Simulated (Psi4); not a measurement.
**C3H2N (SMILES [H]/N=[C]/C#C): UTPSS/aug-cc-pVDZ**

Aim: the vertical ionisation energy of C3H2N at UTPSS/aug-cc-pVDZ, from 2 runs. 

The results are computed with Psi4 1.11.

1 further run of the same task is left out (set aside as unsound or not needed).

### Step 1. The system as given

C3H2N has 6 atoms, charge 0, and is taken as a doublet. As SMILES, `[H]/N=[C]/C#C`. The shape is that of a GFN2-xTB optimisation.

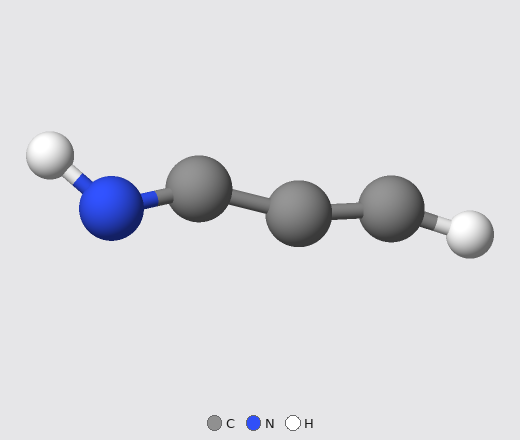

Viewed from a chosen angle; carbon grey, nitrogen blue, hydrogen white.

### Step 2. The energy at UTPSS/aug-cc-pVDZ

Input file calc.dat:

```
memory 1600 mb

molecule {
  0 2
  C      1.528910     0.134890    -0.963860
  C      0.565090     0.019690    -0.201230
  C     -0.667520    -0.028160     0.262280
  N     -1.483520    -0.174770     1.162930
  H      2.538190     0.156530    -1.256720
  H     -2.481150    -0.108170     0.996590
  symmetry c1
  no_reorient
  no_com
}

set globals {
  basis aug-cc-pVDZ
  reference uks
  puream true
  e_convergence 1e-09
  d_convergence 1e-08
  scf_type pk
  dft_radial_points 99
  dft_spherical_points 590
  maxiter 200
}

E, wfn = energy('tpss', return_wfn=True)
oeprop(wfn, 'LOWDIN_CHARGES', 'QUADRUPOLE', 'MAYER_INDICES', title='TPSS')
print_variables()
```

Started as:

```
psi4 -i calc.dat -o calc.out -n 1
```

calc.out, cut to the lines that bear on the results:

```text
[...]
  Running in c1 symmetry.
[...]
  Nuclear repulsion =   83.780191782214857
[...]
  Multiplicity = 2
[...]
  Nalpha       = 14
  Nbeta        = 13
[...]
    Number of basis functions: 110
[...]
   @UKS iter   1:  -169.82360852626610   -3.09205e-01   7.10777e-03 DIIS/ADIIS
[...]
   @UKS iter  16:  -170.17818160351393   -2.52953e-12   8.57754e-09 DIIS
[...]
   @S^2 Observed:                7.635016093E-01
[...]
    Orbital Energies [Eh]
    ---------------------
    Alpha Occupied:
       1A    -14.151583     2A    -10.072251     3A    -10.031854
       4A    -10.025187     5A     -0.884049     6A     -0.741599
       7A     -0.636122     8A     -0.523859     9A     -0.477579
      10A     -0.375948    11A     -0.361916    12A     -0.289580
      13A     -0.268572    14A     -0.159294
    Alpha Virtual:
      15A     -0.099732    16A     -0.019917    17A     -0.001403
      18A      0.005461    19A      0.038361    20A      0.042706
      21A      0.056437    22A      0.067494    23A      0.076007
      24A      0.085813    25A      0.098652    26A      0.099357
[...]
  @UKS Final Energy:  -170.17818160351393
   => Energetics <=
    Nuclear Repulsion Energy =             83.7801917822148567
    One-Electron Energy =                -393.8138184325064231
    Two-Electron Energy =                 163.7220952385379178
    DFT Exchange-Correlation Energy =     -23.8666501917602751
    Empirical Dispersion Energy =           0.0000000000000000
    VV10 Nonlocal Energy =                  0.0000000000000000
    Total Energy =                       -170.1781816035139343
[...]
 Multipole Moments:
 ------------------------------------------------------------------------------------
     Multipole            Electronic (a.u.)      Nuclear  (a.u.)        Total (a.u.)
 ------------------------------------------------------------------------------------
 L = 1.  Multiply by 2.5417464519 to convert [e a0] to [Debye]
 Dipole X            :          3.2473866           -3.3423964           -0.0950098
 Dipole Y            :          0.8435300           -0.7870898            0.0564401
 Dipole Z            :         -4.9303176            4.6553781           -0.2749395
 Magnitude           :                                                    0.2963175
 L = 2.  Multiply by 1.3450342976 to convert [e a0^2] to [Debye ang]
 Quadrupole XX       :       -177.3736245          166.4801412          -10.8934832
 Quadrupole XY       :        -13.8270969           13.9184549            0.0913580
[...]
```

Wall time 64 s (1 thread of Intel Xeon 6975P-C (Granite Rapids), shared host); peak memory 0.55 GiB.

### Step 3. The singlet cation: energy and gradient at TPSS/aug-cc-pVDZ

Input file run.py:

```python
import psi4

psi4.set_memory(1600000000)
psi4.set_num_threads(1)
psi4.core.set_output_file('c3h2n.out', False)

m = psi4.geometry("""
1 1
C      1.528910     0.134890    -0.963860
C      0.565090     0.019690    -0.201230
C     -0.667520    -0.028160     0.262280
N     -1.483520    -0.174770     1.162930
H      2.538190     0.156530    -1.256720
H     -2.481150    -0.108170     0.996590
symmetry c1
""")

psi4.set_options({
    'basis': 'aug-cc-pVDZ',
    'puream': True,
    'e_convergence': 1e-09,
    'd_convergence': 1e-08,
    'scf_type': 'pk',
    'dft_radial_points': 99,
    'dft_spherical_points': 590,
})

e, wfn = psi4.gradient('tpss', return_wfn=True)
psi4.oeprop(wfn, 'QUADRUPOLE', 'MAYER_INDICES', 'DIPOLE')
print('gradient / Eh bohr^-1')
print(e.np.round(6))
print(f'energy = {wfn.energy():.10f} Eh')
```

Started as:

```
python run.py
```

c3h2n.out, cut to the lines that bear on the results:

```text
[...]
  Running in c1 symmetry.
[...]
  Nuclear repulsion =   83.780191782214857
[...]
  Multiplicity = 1
[...]
  Nalpha       = 13
  Nbeta        = 13
[...]
    Number of basis functions: 110
[...]
   @RKS iter   1:  -169.69156864536367   -1.77165e-01   5.74651e-03 DIIS/ADIIS
[...]
   @RKS iter  12:  -169.89925493390652   -1.58877e-11   5.13132e-09 DIIS
[...]
  @RKS Final Energy:  -169.89925493390652
   => Energetics <=
    Nuclear Repulsion Energy =             83.7801917822148567
    One-Electron Energy =                -386.5865648122384073
    Two-Electron Energy =                 156.4254464229887844
    DFT Exchange-Correlation Energy =     -23.5183283268717318
    Empirical Dispersion Energy =           0.0000000000000000
    VV10 Nonlocal Energy =                  0.0000000000000000
    Total Energy =                       -169.8992549339065192
[...]
  -Total Gradient:
     Atom            X                  Y                   Z
    ------   -----------------  -----------------  -----------------
       1        0.008654499359     0.004721236691    -0.025719367153
       2       -0.013563655913    -0.006718047066     0.037002892360
       3        0.029175187848     0.013880869895    -0.076852500220
       4       -0.021503460919    -0.010837674209     0.059731026184
       5       -0.022464068509    -0.002916829348     0.018947929844
       6        0.019700129252     0.001870780029    -0.013111307277
[...]
 Multipole Moments:
 ------------------------------------------------------------------------------------
     Multipole            Electronic (a.u.)      Nuclear  (a.u.)        Total (a.u.)
 ------------------------------------------------------------------------------------
 L = 1.  Multiply by 2.5417464519 to convert [e a0] to [Debye]
 Dipole X            :         -0.2426867            0.1872873           -0.0553994
 Dipole Y            :          0.0191505            0.0775682            0.0967187
 Dipole Z            :         -0.0553608           -0.4339714           -0.4893322
 Magnitude           :                                                    0.5018661
 L = 2.  Multiply by 1.3450342976 to convert [e a0^2] to [Debye ang]
 Quadrupole XX       :       -165.9379067          166.0676769            0.1297702
 Quadrupole XY       :        -13.0575428           13.8215572            0.7640144
[...]
```

Standard output:

```text
gradient / Eh bohr^-1
[[ 0.008654  0.004721 -0.025719]
 [-0.013564 -0.006718  0.037003]
 [ 0.029175  0.013881 -0.076853]
 [-0.021503 -0.010838  0.059731]
 [-0.022464 -0.002917  0.018948]
 [ 0.0197    0.001871 -0.013111]]
energy = -169.8992549339 Eh
```

It took 39 s on 1 thread of Intel Xeon 6975P-C (Granite Rapids), shared host; peak memory 0.54 GiB.

### Step 4. Summary of results

Level: UTPSS/aug-cc-pVDZ.

| quantity | value |
| --- | --- |
| doublet C3H2N: total energy | -170.17818 Eh |
| doublet C3H2N: dipole moment | 0.75 D |
| doublet C3H2N: HOMO energy (highest over α and β) | -4.33 eV |
| doublet C3H2N: LUMO energy (lowest over α and β) | -2.96 eV |
| doublet C3H2N: ⟨S²⟩ | 0.764 |
| singlet cation: total energy | -169.89925 Eh |
| singlet cation: HOMO energy | -14.18 eV |
| singlet cation: LUMO energy | -10.86 eV |
| singlet cation: HOMO–LUMO gap | 3.32 eV |
| singlet cation: largest force on an atom | 4.287 eV/Å |
| vertical ionisation energy (to the singlet cation) | 7.590 eV |

What this shows: Removing an electron at fixed nuclei costs 7.59 eV (732 kJ/mol). Only the singlet of the ionised species was computed; a triplet could lie lower.
